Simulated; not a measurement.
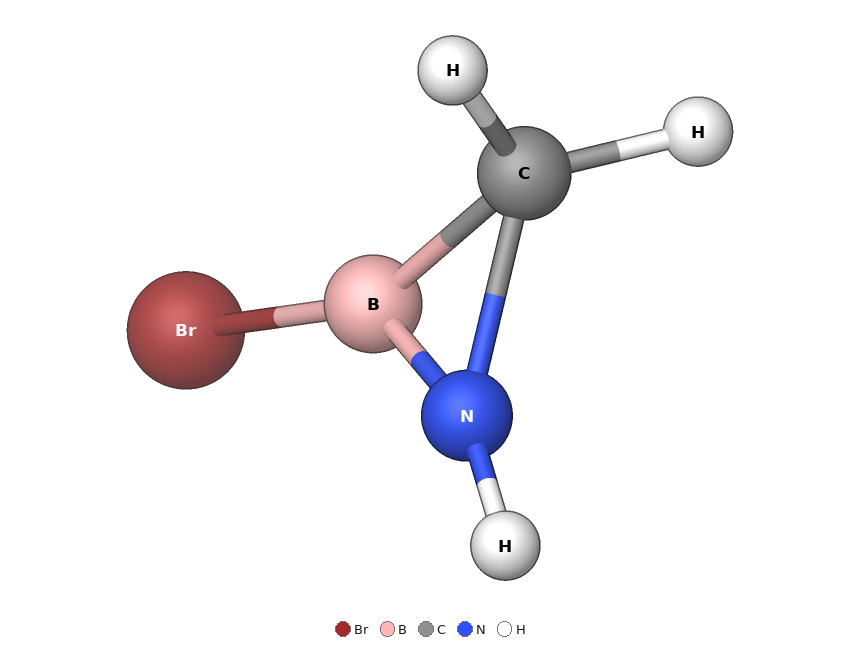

The structure as it stands in the input.

Input:

```yaml
crystal:
  periodic: [false, false, false]
  atoms:
    - {symbol: Br, position_ang: [0.062706, -1.868088, 1.989520]}
    - {symbol: B, position_ang: [-0.015174, -0.598295, 0.601315]}
    - {symbol: C, position_ang: [0.549690, 0.551369, -0.269817]}
    - {symbol: N, position_ang: [-0.773656, -0.102100, -0.384154]}
    - {symbol: H, position_ang: [1.255063, 0.359555, -1.077233]}
    - {symbol: H, position_ang: [0.550877, 1.582829, 0.079932]}
    - {symbol: H, position_ang: [-1.568207, 0.006629, -0.985262]}
basis:
  gaussian: {orbitals: def2-SVP}
hamiltonian: {xc: {name: BLYP}}
md: {timestep: 1 fs, n_steps: 20, ensemble: nvt_langevin, temperature: 1500, initial_velocities: maxwell_boltzmann, friction: 0.01, seed: 569}
```

It was started with:

```sh
dft run in.yaml --threads 2 --pin off --events-out ev --progress --plain --max-ram 4352MiB
```

Output (its end):

```
mean field -73286.81162896 eV, -2693.2406517793 hartree, gradient 2.5e-5 eV, S^2 0.000000; 1 other end points of the search recorded, 0 dependent functions left out
the calculation of the forces begins
reference -73286.81193980 eV, -2693.2406632025 hartree; 28, 28 occupied and 61, 61 virtual orbitals, 1003 factors
md step    20: t =    20.00 fs  T =  1079.8 K  F+E_penalty+E_count = -73286.81162896 eV  E_kin = 0.977047 eV  (30 SCF iters)
Total energy: -73286.81193980 eV, -2693.2406632025 hartree
Atom 0 at     0.101429    -1.896272     1.980454 Å, force    -0.018383     0.884230    -0.759173 eV/Å
Atom 1 at    -0.055293    -0.465910     0.609182 Å, force    -0.981987     0.112694    -0.772567 eV/Å
Atom 2 at     0.470934     0.785183    -0.216528 Å, force    -1.146423    -1.505168    -0.774711 eV/Å
Atom 3 at    -0.854434    -0.081668    -0.476343 Å, force     2.394735     0.006948     3.344699 eV/Å
Atom 4 at     1.214221     0.591062    -1.002050 Å, force     0.432222     0.163051    -0.025279 eV/Å
Atom 5 at     0.301126     1.847936    -0.022939 Å, force    -0.170113     0.286905     0.231186 eV/Å
Atom 6 at    -1.483683    -0.468817    -1.145400 Å, force    -0.510051     0.051340    -1.244156 eV/Å
Dipole moment:    -0.076312     0.130236    -0.363180 e Å
```

The run converged.

Run time: the run behind this (7 atoms in its input) took 26 s on 2 threads of Arm Neoverse V2. The host was shared with other jobs. The program was a development build.
